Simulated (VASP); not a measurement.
## Geometry relaxation, with input and output: MoBr3 (part 1 of 5)

The run: geometry relaxation of MoBr3 (Cmmm, 4 atoms in the cell). Method and program: Kohn-Sham DFT of a periodic cell, PBE, VASP PAW PBE potentials, recommended, no spin polarisation (VASP 6.6.1).

The structure was built on a prototype by a generator; it need not be a known phase. The run did not end well.

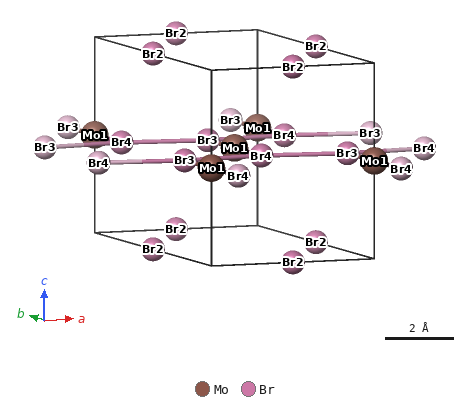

The structure as given in the input (ball-and-stick view of the cell 2 times as large as that of the calculation, set on its symmetry axes, seen slightly off an axis; neighbours outside the cell are drawn fainter; atoms are numbered from 1 in the order of the input). An atom can appear more than once, as a periodic image.

### INCAR
```
PREC = Normal
ENCUT = 520
EDIFF = 1E-4
ISMEAR = 0
SIGMA = 0.15
LREAL = F
LASPH = T
NELM = 60
ALGO = Fast
ISIF = 3
LWAVE = F
LCHARG = F
GGA = PE
IBRION = 2
NSW = 24
EDIFFG = -0.08
```

### KPOINTS
```
Automatic mesh
0
Gamma
  4 4 3
```

### POSCAR
```
MoBr3
1.0
    2.5782702800     -4.7015433400      0.0000000000
    2.5782702800      4.7015433400      0.0000000000
    0.0000000000      0.0000000000      5.8050212400
Mo Br
1 3
Direct
    0.0000000000      0.0000000000      0.5000000000
    0.5000000000      0.5000000000      0.0000000000
    0.7699619700      0.2300380300      0.5000000000
    0.2300380300      0.7699619700      0.5000000000
```

Launched with:
```bash
cat potpaw_PBE.64/Mo_sv/POTCAR potpaw_PBE.64/Br/POTCAR > POTCAR
mpirun -np 1 vasp_std > vasp.out
```

### OSZICAR
```
N       E                     dE             d eps       ncg     rms          rms(c)
DAV:   1     0.249348543443E+03    0.24935E+03   -0.17634E+04   724   0.141E+03
DAV:   2     0.501460395812E+01   -0.24433E+03   -0.24108E+03   813   0.293E+02
DAV:   3    -0.113277300076E+02   -0.16342E+02   -0.16001E+02   708   0.707E+01
DAV:   4    -0.117124992863E+02   -0.38477E+00   -0.37477E+00   709   0.107E+01
DAV:   5    -0.117231806316E+02   -0.10681E-01   -0.10221E-01   717   0.133E+00    0.213E+01
RMM:   6    -0.111955377624E+02    0.52764E+00   -0.54631E+00   599   0.122E+01    0.105E+01
RMM:   7    -0.106275766898E+02    0.56796E+00   -0.18218E+00   589   0.857E+00    0.886E+00
RMM:   8    -0.104624748293E+02    0.16510E+00   -0.58370E-01   620   0.411E+00    0.132E+00
RMM:   9    -0.104501248287E+02    0.12350E-01   -0.84265E-02   652   0.166E+00    0.451E-01
RMM:  10    -0.104497102323E+02    0.41460E-03   -0.16996E-02   681   0.700E-01    0.201E-01
RMM:  11    -0.104496933233E+02    0.16909E-04   -0.38033E-03   669   0.346E-01    0.106E-01
RMM:  12    -0.104497603530E+02   -0.67030E-04   -0.12568E-03   589   0.173E-01    0.444E-02
RMM:  13    -0.104497747807E+02   -0.14428E-04   -0.15863E-04   350   0.740E-02
   1 F= -.10449775E+02 E0= -.10395367E+02  d E =-.104498E+02
       N       E                     dE             d eps       ncg     rms          rms(c)
DAV:   1    -0.564989243101E+02   -0.46049E+02   -0.13419E+03   588   0.284E+02    0.119E+02
RMM:   2    -0.459199399297E+02    0.10579E+02   -0.18109E+02   616   0.886E+01    0.587E+01
RMM:   3    -0.244228885284E+02    0.21497E+02   -0.19117E+01   624   0.263E+01    0.424E+01
RMM:   4    -0.219006711030E+02    0.25222E+01   -0.71571E+01   736   0.387E+01    0.261E+01
RMM:   5    -0.122482206417E+02    0.96525E+01   -0.43399E+00   619   0.131E+01    0.169E+01
RMM:   6    -0.124516498630E+02   -0.20343E+00   -0.11242E+00   696   0.471E+00    0.189E+01
RMM:   7    -0.107957382533E+02    0.16559E+01   -0.57354E-01   656   0.353E+00    0.901E+00
RMM:   8    -0.112703691925E+02   -0.47463E+00   -0.52332E+00   891   0.957E+00    0.743E+00
RMM:   9    -0.101451099432E+02    0.11253E+01   -0.57866E-01   659   0.348E+00    0.326E+00
RMM:  10    -0.100982415981E+02    0.46868E-01   -0.10062E-01   678   0.159E+00    0.242E+00
RMM:  11    -0.100006900094E+02    0.97552E-01   -0.25643E-01   761   0.179E+00    0.141E+00
RMM:  12    -0.100100739420E+02   -0.93839E-02   -0.50226E-02   648   0.103E+00    0.154E+00
RMM:  13    -0.998672659824E+01    0.23347E-01   -0.81261E-03   687   0.442E-01    0.503E-01
RMM:  14    -0.998603847488E+01    0.68812E-03   -0.42169E-03   710   0.261E-01    0.411E-01
RMM:  15    -0.998568167462E+01    0.35680E-03   -0.41881E-03   738   0.233E-01    0.330E-01
RMM:  16    -0.998442889692E+01    0.12528E-02   -0.20891E-03   629   0.171E-01    0.151E-01
RMM:  17    -0.998417230505E+01    0.25659E-03   -0.53652E-04   466   0.961E-02    0.710E-02
RMM:  18    -0.998429606503E+01   -0.12376E-03   -0.27001E-04   419   0.539E-02    0.111E-01
RMM:  19    -0.998422223322E+01    0.73832E-04   -0.75088E-05   260   0.298E-02
   2 F= -.99842222E+01 E0= -.98620349E+01  d E =0.465553E+00
       N       E                     dE             d eps       ncg     rms          rms(c)
DAV:   1    -0.257408599711E+02   -0.15757E+02   -0.50123E+02   588   0.160E+02    0.324E+01
RMM:   2    -0.143602394816E+02    0.11381E+02   -0.35110E+01   594   0.417E+01    0.969E+00
RMM:   3    -0.125336640542E+02    0.18266E+01   -0.83402E+00   594   0.157E+01    0.749E+00
RMM:   4    -0.116844051832E+02    0.84926E+00   -0.38679E+00   615   0.128E+01    0.519E+00
RMM:   5    -0.115946309849E+02    0.89774E-01   -0.50676E-01   651   0.410E+00    0.296E+00
RMM:   6    -0.116209829393E+02   -0.26352E-01   -0.19553E-01   671   0.250E+00    0.134E+00
RMM:   7    -0.116107095137E+02    0.10273E-01   -0.59784E-02   652   0.149E+00    0.734E-01
RMM:   8    -0.116104173677E+02    0.29215E-03   -0.14331E-02   727   0.727E-01    0.179E-01
RMM:   9    -0.116105908272E+02   -0.17346E-03   -0.29394E-03   657   0.316E-01    0.119E-01
RMM:  10    -0.116109111573E+02   -0.32033E-03   -0.10279E-03   581   0.197E-01    0.150E-01
RMM:  11    -0.116107784159E+02    0.13274E-03   -0.40287E-04   403   0.112E-01    0.310E-02
RMM:  12    -0.116107839939E+02   -0.55780E-05   -0.11086E-04   331   0.590E-02
   3 F= -.11610784E+02 E0= -.11523723E+02  d E =-.116101E+01
       N       E                     dE             d eps       ncg     rms          rms(c)
DAV:   1    -0.116940013990E+02   -0.83223E-01   -0.18037E+00   613   0.988E+00    0.223E+00
RMM:   2    -0.116683287413E+02    0.25673E-01   -0.17976E-01   594   0.289E+00    0.145E+00
RMM:   3    -0.116381069253E+02    0.30222E-01   -0.37071E-02   589   0.119E+00    0.591E-01
RMM:   4    -0.116332839424E+02    0.48230E-02   -0.96644E-03   594   0.724E-01    0.256E-01
RMM:   5    -0.116328514802E+02    0.43246E-03   -0.43095E-03   642   0.386E-01    0.141E-01
RMM:   6    -0.116328837532E+02   -0.32273E-04   -0.71356E-04   534   0.158E-01
   4 F= -.11632884E+02 E0= -.11548818E+02  d E =-.118311E+01
       N       E                     dE             d eps       ncg     rms          rms(c)
DAV:   1    -0.117305185321E+02   -0.97667E-01   -0.27010E+00   588   0.121E+01    0.275E+00
RMM:   2    -0.116892502136E+02    0.41268E-01   -0.26528E-01   594   0.353E+00    0.168E+00
RMM:   3    -0.116468958438E+02    0.42354E-01   -0.54426E-02   589   0.143E+00    0.703E-01
RMM:   4    -0.116399924535E+02    0.69034E-02   -0.14686E-02   592   0.896E-01    0.303E-01
RMM:   5    -0.116394352307E+02    0.55722E-03   -0.61546E-03   641   0.463E-01    0.166E-01
RMM:   6    -0.116394918889E+02   -0.56658E-04   -0.10055E-03   574   0.189E-01    0.109E-01
RMM:   7    -0.116395284437E+02   -0.36555E-04   -0.29659E-04   371   0.111E-01
   5 F= -.11639528E+02 E0= -.11559413E+02  d E =-.118975E+01
       N       E                     dE             d eps       ncg     rms          rms(c)
DAV:   1    -0.146302795070E+02   -0.29908E+01   -0.88313E+01   588   0.659E+01    0.112E+01
RMM:   2    -0.124470740066E+02    0.21832E+01   -0.24445E+00   604   0.113E+01    0.495E+00
RMM:   3    -0.122760468480E+02    0.17103E+00   -0.79835E-01   607   0.546E+00    0.286E+00
RMM:   4    -0.121400742196E+02    0.13597E+00   -0.27642E-01   630   0.333E+00    0.171E+00
RMM:   5    -0.121064637088E+02    0.33611E-01   -0.69154E-02   628   0.173E+00    0.599E-01
RMM:   6    -0.121058696634E+02    0.59405E-03   -0.24492E-02   654   0.922E-01    0.337E-01
RMM:   7    -0.121067539413E+02   -0.88428E-03   -0.51292E-03   682   0.419E-01    0.290E-01
RMM:   8    -0.121060974437E+02    0.65650E-03   -0.14442E-03   592   0.206E-01    0.994E-02
RMM:   9    -0.121061407379E+02   -0.43294E-04   -0.54346E-04   449   0.129E-01
   6 F= -.12106141E+02 E0= -.12027271E+02  d E =-.466612E+00
       N       E                     dE             d eps       ncg     rms          rms(c)
DAV:   1    -0.163819632193E+02   -0.42759E+01   -0.15224E+02   588   0.870E+01    0.129E+01
RMM:   2    -0.131006897374E+02    0.32813E+01   -0.39946E+00   605   0.142E+01    0.574E+00
RMM:   3    -0.127329549810E+02    0.36773E+00   -0.13433E+00   595   0.730E+00    0.323E+00
RMM:   4    -0.125298454379E+02    0.20311E+00   -0.41136E-01   630   0.416E+00    0.185E+00
RMM:   5    -0.124999569104E+02    0.29889E-01   -0.10535E-01   635   0.201E+00    0.716E-01
RMM:   6    -0.125000719698E+02   -0.11506E-03   -0.35941E-02   655   0.113E+00    0.527E-01
RMM:   7    -0.125027100415E+02   -0.26381E-02   -0.80828E-03   642   0.594E-01    0.523E-01
RMM:   8    -0.125003154112E+02    0.23946E-02   -0.29901E-03   644   0.318E-01    0.144E-01
RMM:   9    -0.125003773144E+02   -0.61903E-04   -0.95191E-04   570   0.186E-01
   7 F= -.12500377E+02 E0= -.12430570E+02  d E =-.860849E+00
       N       E                     dE             d eps       ncg     rms          rms(c)
DAV:   1    -0.244567064780E+02   -0.11956E+02   -0.57982E+02   588   0.173E+02    0.219E+01
RMM:   2    -0.161552330323E+02    0.83015E+01   -0.20700E+01   599   0.308E+01    0.101E+01
RMM:   3    -0.134805052782E+02    0.26747E+01   -0.48253E+00   605   0.151E+01    0.624E+00
RMM:   4    -0.128519678615E+02    0.62854E+00   -0.18141E+00   605   0.906E+00    0.361E+00
RMM:   5    -0.127063866994E+02    0.14558E+00   -0.38295E-01   625   0.424E+00    0.195E+00
RMM:   6    -0.126842425728E+02    0.22144E-01   -0.27355E-01   630   0.341E+00    0.148E+00
RMM:   7    -0.126679520577E+02    0.16291E-01   -0.39753E-02   655   0.128E+00    0.647E-01
RMM:   8    -0.126709466514E+02   -0.29946E-02   -0.13620E-02   626   0.783E-01    0.211E-01
RMM:   9    -0.126716095796E+02   -0.66293E-03   -0.31895E-03   665   0.318E-01    0.108E-01
RMM:  10    -0.126718396173E+02   -0.23004E-03   -0.85889E-04   546   0.189E-01    0.666E-02
RMM:  11    -0.126718099078E+02    0.29709E-04   -0.22360E-04   361   0.824E-02
   8 F= -.12671810E+02 E0= -.12610382E+02  d E =-.103228E+01
       N       E                     dE             d eps       ncg     rms          rms(c)
DAV:   1    -0.153831264744E+02   -0.27113E+01   -0.91210E+01   588   0.656E+01    0.115E+01
RMM:   2    -0.129696858976E+02    0.24134E+01   -0.24954E+00   604   0.112E+01    0.420E+00
RMM:   3    -0.128074339977E+02    0.16225E+00   -0.68923E-01   616   0.504E+00    0.239E+00
RMM:   4    -0.126912485710E+02    0.11619E+00   -0.20034E-01   615   0.299E+00    0.149E+00
RMM:   5    -0.126656081429E+02    0.25640E-01   -0.62871E-02   618   0.168E+00    0.525E-01
RMM:   6    -0.126651606178E+02    0.44753E-03   -0.19020E-02   647   0.866E-01    0.327E-01
RMM:   7    -0.126659353952E+02   -0.77478E-03   -0.35874E-03   634   0.398E-01    0.155E-01
RMM:   8    -0.126657742680E+02    0.16113E-03   -0.12550E-03   587   0.206E-01    0.621E-02
RMM:   9    -0.126658896046E+02   -0.11534E-03   -0.29527E-04   403   0.105E-01    0.249E-02
RMM:  10    -0.126658935053E+02   -0.39006E-05   -0.71923E-05   314   0.497E-02
   9 F= -.12665894E+02 E0= -.12600986E+02  d E =-.102637E+01
       N       E                     dE             d eps       ncg     rms          rms(c)
DAV:   1    -0.157717602833E+02   -0.31059E+01   -0.94110E+01   588   0.687E+01    0.935E+00
RMM:   2    -0.139469261067E+02    0.18248E+01   -0.60905E+00   593   0.155E+01    0.760E+00
RMM:   3    -0.132750740116E+02    0.67185E+00   -0.12748E+00   589   0.709E+00    0.346E+00
RMM:   4    -0.129043959216E+02    0.37068E+00   -0.82927E-01   608   0.594E+00    0.164E+00
RMM:   5    -0.128753676851E+02    0.29028E-01   -0.16723E-01   648   0.220E+00    0.101E+00
RMM:   6    -0.128724366605E+02    0.29310E-02   -0.65801E-02   660   0.135E+00    0.588E-01
RMM:   7    -0.128714627053E+02    0.97396E-03   -0.10447E-02   655   0.673E-01    0.301E-01
RMM:   8    -0.128720303226E+02   -0.56762E-03   -0.31390E-03   636   0.377E-01    0.132E-01
RMM:   9    -0.128719429085E+02    0.87414E-04   -0.89996E-04   553   0.190E-01
  10 F= -.12871943E+02 E0= -.12807538E+02  d E =-.206049E+00
       N       E                     dE             d eps       ncg     rms          rms(c)
DAV:   1    -0.147511227603E+02   -0.18791E+01   -0.54143E+01   588   0.519E+01    0.755E+00
RMM:   2    -0.136447830352E+02    0.11063E+01   -0.37389E+00   596   0.122E+01    0.567E+00
RMM:   3    -0.132085303497E+02    0.43625E+00   -0.80087E-01   592   0.561E+00    0.266E+00
RMM:   4    -0.130002609782E+02    0.20827E+00   -0.39836E-01   604   0.419E+00    0.127E+00
RMM:   5    -0.129864272254E+02    0.13834E-01   -0.98939E-02   651   0.165E+00    0.682E-01
RMM:   6    -0.129867404517E+02   -0.31323E-03   -0.31901E-02   668   0.934E-01    0.430E-01
RMM:   7    -0.129857877868E+02    0.95266E-03   -0.51993E-03   645   0.473E-01    0.185E-01
RMM:   8    -0.129860489361E+02   -0.26115E-03   -0.16713E-03   623   0.262E-01    0.634E-02
RMM:   9    -0.129860719076E+02   -0.22972E-04   -0.43286E-04   425   0.125E-01
  11 F= -.12986072E+02 E0= -.12922081E+02  d E =-.320178E+00
       N       E                     dE             d eps       ncg     rms          rms(c)
DAV:   1    -0.199584898447E+02   -0.69724E+01   -0.24622E+02   588   0.112E+02    0.138E+01
RMM:   2    -0.159609339797E+02    0.39976E+01   -0.14565E+01   594   0.249E+01    0.118E+01
RMM:   3    -0.143002716625E+02    0.16607E+01   -0.29063E+00   590   0.104E+01    0.605E+00
RMM:   4    -0.133465591182E+02    0.95371E+00   -0.30082E+00   609   0.117E+01    0.326E+00
RMM:   5    -0.131595547082E+02    0.18700E+00   -0.33244E-01   624   0.369E+00    0.177E+00
RMM:   6    -0.132085859127E+02   -0.49031E-01   -0.33744E-01   651   0.258E+00    0.271E+00
RMM:   7    -0.131154006634E+02    0.93185E-01   -0.74607E-02   609   0.155E+00    0.682E-01
RMM:   8    -0.131180016894E+02   -0.26010E-02   -0.25793E-02   673   0.893E-01    0.345E-01
RMM:   9    -0.131160651259E+02    0.19366E-02   -0.45266E-03   642   0.400E-01    0.155E-01
RMM:  10    -0.131159752987E+02    0.89827E-04   -0.15780E-03   615   0.214E-01    0.652E-02
RMM:  11    -0.131159466650E+02    0.28634E-04   -0.47335E-04   432   0.112E-01
  12 F= -.13115947E+02 E0= -.13055703E+02  d E =-.450053E+00
       N       E                     dE             d eps       ncg     rms          rms(c)
DAV:   1    -0.132953194610E+02   -0.17934E+00   -0.35206E+00   588   0.136E+01    0.237E+00
RMM:   2    -0.132631669243E+02    0.32153E-01   -0.42101E-01   606   0.411E+00    0.270E+00
RMM:   3    -0.131742927499E+02    0.88874E-01   -0.91061E-02   597   0.184E+00    0.894E-01
RMM:   4    -0.131561886461E+02    0.18104E-01   -0.26884E-02   599   0.109E+00    0.409E-01
RMM:   5    -0.131539605246E+02    0.22281E-02   -0.14668E-02   628   0.699E-01    0.212E-01
RMM:   6    -0.131538569531E+02    0.10357E-03   -0.17669E-03   634   0.262E-01    0.873E-02
RMM:   7    -0.131539107397E+02   -0.53787E-04   -0.50363E-04   430   0.125E-01
  13 F= -.13153911E+02 E0= -.13093885E+02  d E =-.379641E-01
       N       E                     dE             d eps       ncg     rms          rms(c)
DAV:   1    -0.144367028986E+02   -0.12828E+01   -0.33005E+01   588   0.419E+01    0.635E+00
RMM:   2    -0.140713214093E+02    0.36538E+00   -0.34749E+00   605   0.121E+01    0.648E+00
RMM:   3    -0.134096561294E+02    0.66167E+00   -0.63249E-01   592   0.487E+00    0.250E+00
RMM:   4    -0.132569303055E+02    0.15273E+00   -0.30389E-01   598   0.374E+00    0.111E+00
RMM:   5    -0.132530022024E+02    0.39281E-02   -0.84205E-02   642   0.166E+00    0.939E-01
RMM:   6    -0.132471627705E+02    0.58394E-02   -0.13867E-02   651   0.661E-01    0.426E-01
RMM:   7    -0.132483865430E+02   -0.12238E-02   -0.37977E-03   680   0.358E-01    0.386E-01
RMM:   8    -0.132473903929E+02    0.99615E-03   -0.15262E-03   638   0.247E-01    0.873E-02
RMM:   9    -0.132473631204E+02    0.27273E-04   -0.45556E-04   415   0.115E-01
  14 F= -.13247363E+02 E0= -.13184313E+02  d E =-.131416E+00
       N       E                     dE             d eps       ncg     rms          rms(c)
DAV:   1    -0.178623773066E+02   -0.46150E+01   -0.14537E+02   588   0.888E+01    0.124E+01
RMM:   2    -0.146677176444E+02    0.31947E+01   -0.94306E+00   592   0.211E+01    0.716E+00
RMM:   3    -0.143878557856E+02    0.27986E+00   -0.21755E+00   599   0.856E+00    0.612E+00
RMM:   4    -0.134595325236E+02    0.92832E+00   -0.14786E+00   602   0.842E+00    0.261E+00
RMM:   5    -0.133903463920E+02    0.69186E-01   -0.27081E-01   642   0.309E+00    0.195E+00
RMM:   6    -0.134195164025E+02   -0.29170E-01   -0.11138E-01   647   0.173E+00    0.206E+00
RMM:   7    -0.133727736517E+02    0.46743E-01   -0.26237E-02   621   0.109E+00    0.668E-01
RMM:   8    -0.133749281477E+02   -0.21545E-02   -0.10131E-02   641   0.665E-01    0.714E-01
RMM:   9    -0.133695670376E+02    0.53611E-02   -0.67346E-03   665   0.451E-01    0.131E-01
RMM:  10    -0.133694888986E+02    0.78139E-04   -0.82826E-04   493   0.184E-01
  15 F= -.13369489E+02 E0= -.13303430E+02  d E =-.253542E+00
       N       E                     dE             d eps       ncg     rms          rms(c)
DAV:   1    -0.318710266078E+02   -0.18501E+02   -0.70487E+02   588   0.201E+02    0.399E+01
RMM:   2    -0.180838158663E+02    0.13787E+02   -0.30080E+01   595   0.405E+01    0.111E+01
RMM:   3    -0.149567304537E+02    0.31271E+01   -0.10834E+01   588   0.232E+01    0.715E+00
RMM:   4    -0.149255367405E+02    0.31194E-01   -0.15123E+00   634   0.814E+00    0.360E+00
```

Run time: the PBE cell relaxation behind this (4 atoms in its input) lasted 5.1 min of wall time on one MPI rank of Intel Xeon Platinum 8488C (Sapphire Rapids). The host was shared with other jobs, which can slow a run.
